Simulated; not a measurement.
**Geometry relaxation, with input and output: BH2**

System: BH2, multiplicity 2.
Method: wB97X-V/def2-SVP, UKS.

Figures and captions count atoms from 1; the log counts them from 0 in places.

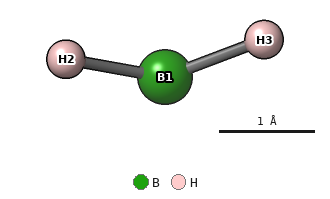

*The input geometry (ball-and-stick view, seen at an oblique angle; atoms are numbered from 1 in the order of the input).*

The input:
```yaml
crystal:
  periodic: [false, false, false]
  atoms:
    - {symbol: B, position_ang: [-0.116700, 0.021700, -0.075300]}
    - {symbol: H, position_ang: [-1.106200, -0.559500, 0.240400]}
    - {symbol: H, position_ang: [-0.086600, 0.872800, -0.906600]}
basis:
  gaussian:
    orbitals: def2-SVP
relax: {}
hamiltonian:
  xc: {name: wB97X-V}
total_charge: 0
magnetization:
  spin_polarized: true
  initial_magnetization: 1
```

Command:
```bash
dft run in.yaml --threads 1 --pin off --max-ram 3480MiB --events-out events.jsonl --progress --plain --runs-dir runs
```

What the program printed:
```
The last accepted step is kept in runs//last_step.txt (removed where the run ends without a failure and the disk answers)
Functional definition: wB97X-V
  name "wB97X-V"
  parameter omega = 0.3/bohr
  parameter cx = 0.167
  parameter cx1 = 0.603
  parameter cx2 = 1.194
  parameter css0 = 0.556
  parameter css1 = -0.257
  parameter cos0 = 1.219
  parameter cos1 = -1.850
  parameter b = 6.0
  parameter c = 0.01
  exchange = spin_sum(e_x_unif_sr(omega)*poly(b97_u_x, 1 - cx, cx1, cx2)) + cx*exact_x_sr(omega) + exact_x_lr(omega)
  correlation = spin_sum(e_c_pw_same_spin*poly(b97_u_same, css0, css1))
      + integral(e_c_pw_opposite_spin*poly(b97_u_opposite, cos0, cos1)) + vv10(b, c)
271 factors; integrals over basis functions are off by at most 5.2e-4 eV
88 factors; integrals over basis functions are off by at most 1.9e-6 eV
mean field evaluation 1: about -704.4755 eV, gradient 4.3e0 eV
mean field evaluation 2: about -704.6677 eV, gradient 1.2e0 eV
mean field evaluation 4: about -704.6932 eV, gradient 2.8e-1 eV
mean field evaluation 8: about -704.6949 eV, gradient 3.9e-3 eV
mean field evaluation 16: about -703.9936 eV, gradient 2.7e0 eV
mean field -704.69493274 eV, -25.8970611187 hartree, gradient 2.8e-5 eV, S^2 0.750766; 1 other end points of the search recorded, 0 dependent functions left out
the calculation of the forces begins
reference -704.69493244 eV, -25.8970611079 hartree; 4, 3 occupied and 20, 21 virtual orbitals, 271 factors
relax step   1: F+E_penalty+E_count = -704.69493274 eV  Δ(F+E_penalty+E_count) = +0.000e0 eV  max|allowed force component| = 3.517e-1 eV/Å  Δτ_max = 0.0000 Å  (31 SCF iters, accepted)
these checks for a lower state are left out or cut short: starts, cluster_reference, orbital_swaps, neighbouring_geometries, increment
271 factors; integrals over basis functions are off by at most 5.5e-4 eV
88 factors; integrals over basis functions are off by at most 2.0e-6 eV
mean field -704.71375335 eV, -25.8977527635 hartree, gradient 5.3e-5 eV, S^2 0.750823; 0 other end points of the search recorded, 0 dependent functions left out
the calculation of the forces begins
reference -704.71375306 eV, -25.8977527529 hartree; 4, 3 occupied and 20, 21 virtual orbitals, 271 factors
relax step   2: F+E_penalty+E_count = -704.71375335 eV  Δ(F+E_penalty+E_count) = -1.882e-2 eV  max|allowed force component| = 3.418e-2 eV/Å  Δτ_max = 0.0377 Å  (25 SCF iters, accepted)
these checks for a lower state are left out or cut short: starts, cluster_reference, orbital_swaps, neighbouring_geometries, increment
271 factors; integrals over basis functions are off by at most 5.5e-4 eV
88 factors; integrals over basis functions are off by at most 2.0e-6 eV
mean field -704.71397871 eV, -25.8977610451 hartree, gradient 1.2e-5 eV, S^2 0.750833; 0 other end points of the search recorded, 0 dependent functions left out
the calculation of the forces begins
reference -704.71397842 eV, -25.8977610345 hartree; 4, 3 occupied and 20, 21 virtual orbitals, 271 factors
relax step   3: F+E_penalty+E_count = -704.71397871 eV  Δ(F+E_penalty+E_count) = -2.254e-4 eV  max|allowed force component| = 5.472e-4 eV/Å  Δτ_max = 0.0047 Å  (23 SCF iters, accepted)
271 factors; integrals over basis functions are off by at most 5.5e-4 eV
88 factors; integrals over basis functions are off by at most 2.0e-6 eV
mean field evaluation 32: about -704.7140 eV, gradient 1.2e-5 eV
```

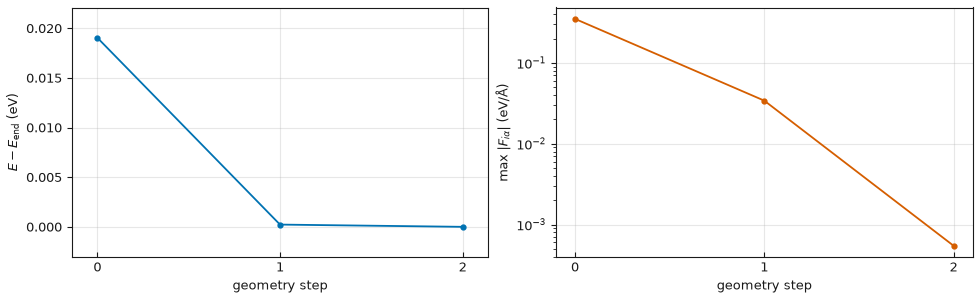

*Progress of the relaxation, step by step (the first geometry is step 0 here and step 1 in the log).*

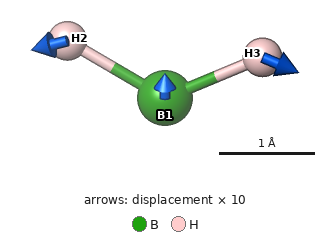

*The starting structure with the displacements as blue arrows, magnified 10 times (ball-and-stick view, seen at a tilt). The two geometries are laid on each other by the best rigid fit.*

After 2 geometry steps the energy has fallen by 0.019 eV. Largest force component: 0.35 eV/Å at the start, 0.00055 eV/Å at the end. The largest moves after the best rigid fit, 0.042 Å, are those of H2 and H3. Largest moves by element: H 0.042 Å, B 0.029 Å. Distances before and after: B1–H2 1.190 → 1.206 Å. Among the angles that change: H2–B1–H3 123.7° → 129.2°. (Atoms are counted from 1 in the order of the input.)

```
mean field -704.71397871 eV, -25.8977610451 hartree, gradient 1.2e-5 eV, S^2 0.750833; 2 other end points of the search recorded, 0 dependent functions left out
the calculation of the forces begins
reference -704.71397842 eV, -25.8977610345 hartree; 4, 3 occupied and 20, 21 virtual orbitals, 271 factors
Total energy: -704.71397842 eV, -25.8977610345 hartree
Atom 0 at    -0.141412     0.028627    -0.088556 Å, force    -0.000401     0.000082    -0.000186 eV/Å
Atom 1 at    -1.113189    -0.590150     0.268801 Å, force     0.000547     0.000433    -0.000284 eV/Å
Atom 2 at    -0.054899     0.896524    -0.921746 Å, force    -0.000146    -0.000515     0.000470 eV/Å
Dipole moment:    -0.096351     0.027114    -0.051789 e Å
```

Trajectory as extended XYZ (Å, eV, eV/Å), 3 frames, from step=1 to step=3:
```
3
Properties=species:S:1:pos:R:3:forces:R:3 step=1 energy=-704.69493
B    -0.1167    0.0217   -0.0753    0.0451  -0.0146   0.0261
H    -1.1062   -0.5595    0.2404   -0.2671  -0.3372   0.2630
H    -0.0866    0.8728   -0.9066    0.2220   0.3518  -0.2891
3
Properties=species:S:1:pos:R:3:forces:R:3 step=2 energy=-704.71375
B    -0.1383    0.0278   -0.0869   -0.0039   0.0006  -0.0016
H    -1.1126   -0.5867    0.2656   -0.0220  -0.0342   0.0280
H    -0.0586    0.8940   -0.9202    0.0259   0.0335  -0.0263
3
Properties=species:S:1:pos:R:3:forces:R:3 step=3 energy=-704.71398
B    -0.1414    0.0286   -0.0886   -0.0004   0.0001  -0.0002
H    -1.1132   -0.5901    0.2688    0.0005   0.0004  -0.0003
H    -0.0549    0.8965   -0.9217   -0.0001  -0.0005   0.0005
```

Results in brief:

| quantity | value |
| --- | --- |
| outcome | converged |
| total energy | −25.897761 hartree |
| basis functions | 24 |
| largest force | 0.001 eV/Å |
| ⟨S²⟩ | 0.751 |
| SCF solution under orbital rotations | stable |
| dipole moment | 0.54 D |
| hardware | 1 thread of Arm Neoverse V1, 24 GiB of memory available, shared host |
| wall time | 5.4 s |
| peak memory | 0.11 GiB |
